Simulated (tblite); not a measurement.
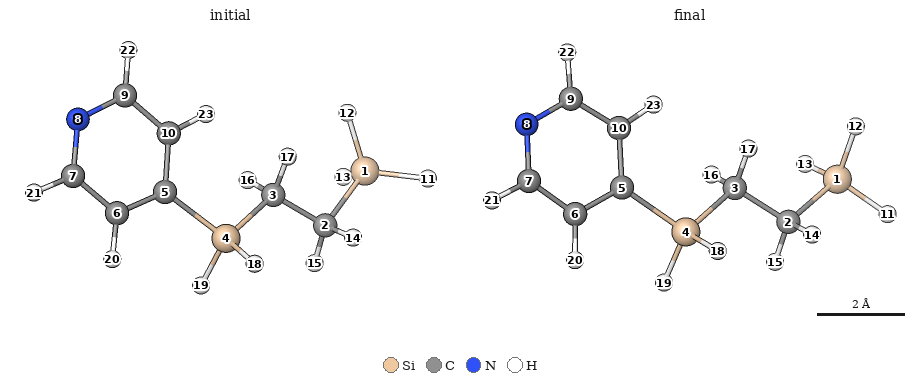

The structure of C$_{7}$H$_{13}$NSi$_{2}$ before (left) and after (right) a relaxation, at one scale.

Style: ball-and-stick. Shown at a tilt.

Method: GFN2-xTB geometry optimisation, gas phase (tblite 0.8.0). 

Summarise the run.

The atom that moves furthest after the best rigid fit is H12 (1.17 Å). By element the largest moves are H 1.17 Å, Si 0.37 Å, C 0.36 Å, N 0.33 Å. Near-neighbour distances that change, for instance: C3–Si4 1.834 → 1.899 Å, C3–H16 1.138 → 1.092 Å, Si4–C5 1.850 → 1.892 Å, C5–C6 1.353 → 1.392 Å. Bond angles that change, for instance: N8–C9–C10 116.1° → 123.5°, N8–C9–H22 122.0° → 115.4°, Si1–C2–C3 106.4° → 112.7°. Among other motions, torsion angles change about Si1–C2 by about 35°. The energy falls by 13.4 kcal/mol in 108 geometry steps.

Run time: the GFN2-xTB geometry optimisation behind this (23 atoms in its input) needed 1.2 s (wall time) on one thread of Arm Neoverse V1, with a peak memory of 0.18 GiB. The host was shared with other jobs, which can slow a run.
